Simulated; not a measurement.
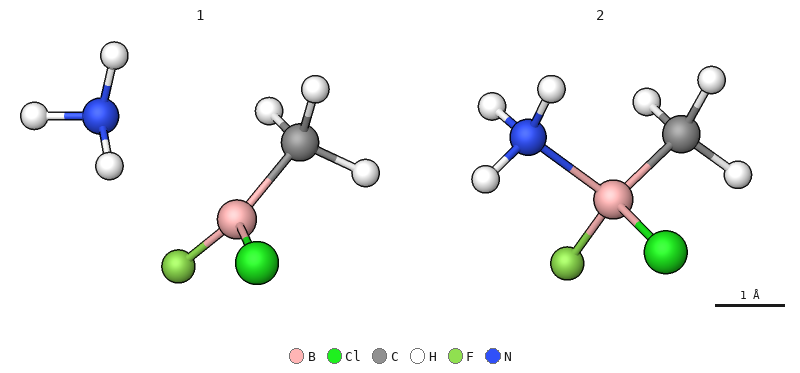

Two geometries of CH6BClFN, drawn at one scale. One is the start of a relaxation, the other its converged end. A ball-and-stick model, seen at a tilt.

All numbers below come from RHF/def2-SVP. Set-up: no spin polarisation; force threshold 0.03 eV/Å; at most 50 steps.

> Which geometry has the lower energy?

Structure 2 is the relaxed one. The run was meant to prepare an end point of a later path (reaction) calculation, from a guessed geometry; whether the relaxed structure still is that end point isn't judged here. The atom that moves furthest after the best rigid fit is an H atom (1.05 Å). Largest moves by element: H 1.05 Å, B 0.57 Å, N 0.53 Å, F 0.35 Å, C 0.32 Å, Cl 0.28 Å. Some distances before and after: B–N 2.740 → 1.665 Å, B–F 1.308 → 1.371 Å, B–Cl 1.834 → 1.884 Å, B–C 1.565 → 1.598 Å. New bonds form, among them: B–N (2.74 → 1.66 Å). Among the angles between lasting bonds that change: C–B–F 123.6° → 115.5°, Cl–B–C 120.0° → 114.1°, Cl–B–F 115.4° → 111.5°. Over 13 accepted moves (14 points after the start) the energy falls by 57.8 kJ/mol. Largest force component: 0.82 eV/Å at the start, 0.011 eV/Å at the end. The line search rejected the trial step at point 13 of the run, counted from 0.

Limits of the set-up: the start holds two separate molecules, 2.6 Å apart at their closest, whose relative position is a soft coordinate and is computed without a dispersion correction; Hartree-Fock leaves out electron correlation.

The run behind this (11 atoms in its input) took 13 s of wall time on 2 threads of AMD EPYC 9R45 (Zen 5), with a peak memory of 0.22 GiB. The command was `dft run input.yaml --threads 2 --pin off --max-ram 3072MiB --backend cpu --events-out ev --progress --plain --runs-dir out`. The host was shared, so the time is rough. The program was a development build.
